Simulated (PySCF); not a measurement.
Input

```
{"job": {"kind": "uv", "xc": "CAM-B3LYP", "basis": "def2-SVPD", "nstates": 8, "ntriplets": 3}, "charge": 0, "multiplicity": 1}
C      1.861799    -1.496321     0.232067
C      0.878773    -0.642752     0.004982
C     -0.489123    -1.016579    -0.490875
C     -1.527504    -0.109723     0.179356
C     -1.128219     1.355584    -0.002779
Ge     0.851300     1.317235     0.268116
Cl     1.899727     2.367640    -1.243444
H      1.751803    -2.559071     0.067516
H      2.824794    -1.165920     0.587129
H     -0.709433    -2.068874    -0.304582
H     -0.520655    -0.848792    -1.572561
H     -2.519688    -0.296631    -0.236365
H     -1.560075    -0.348003     1.245158
H     -1.674558     2.002715     0.680164
H     -1.350254     1.684964    -1.019271
H      1.403714     1.833473     1.593979
```

Command:

```sh
OMP_NUM_THREADS=1 python probes_run.py task.json out
```

Geometry: GFN2-xTB.

Level of theory: PySCF 2.14.0, CAM-B3LYP/def2-SVPD, SCF density, gas phase.

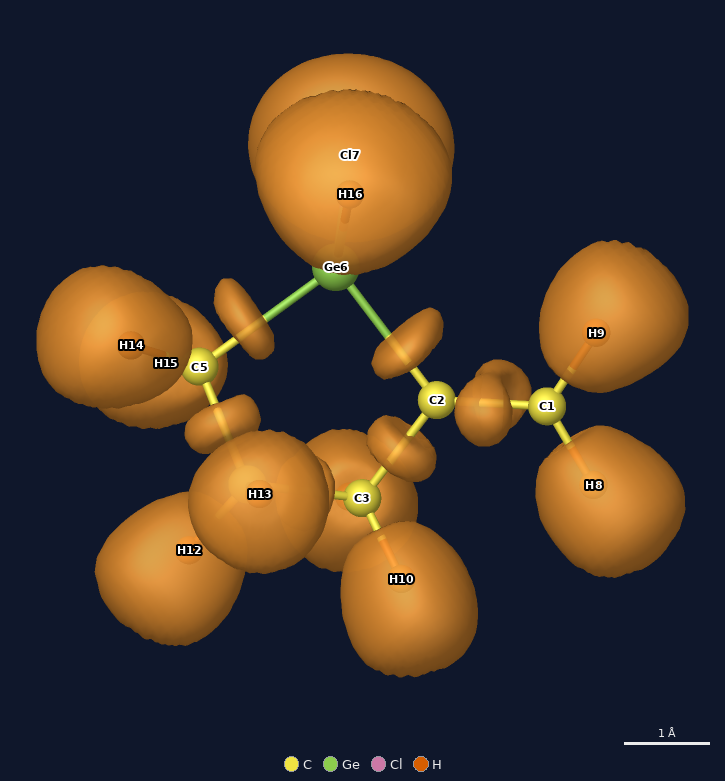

C$_{5}$H$_{9}$ClGe. Isosurface of the ELF at 0.8 (orange), seen across its widest extent. Only the valence region is drawn (cores and ρ < 0.01 e/Å³ removed).

**Identify the bonds, lone pairs and shells in this picture.**

The ELF exceeds this value in four regions between bonded C–C atoms (shared pairs), one region between bonded C–Ge atoms (shared pairs), nine regions around hydrogen nuclei, one lobe of the valence shell of C pointing towards Ge (polar bonds) and one region wrapped around Cl (its valence shell). Along the contacts the grid gives the following. C–C (1.32 Å): the ELF peaks at about 0.95 between the atoms (a multiple bond). C–Ge (1.98 Å): the ELF peaks at about 0.95 in the valence shell of C, 0.7 Å from its nucleus, and is about 0.75 at the midpoint.

Timing: the TDDFT CAM-B3LYP/def2-SVPD run behind this (16 atoms in its input) needed 2.4 min of wall time on one thread of Arm Neoverse N1, with a peak memory of 1.1 GiB. The host was shared, so the time is rough.
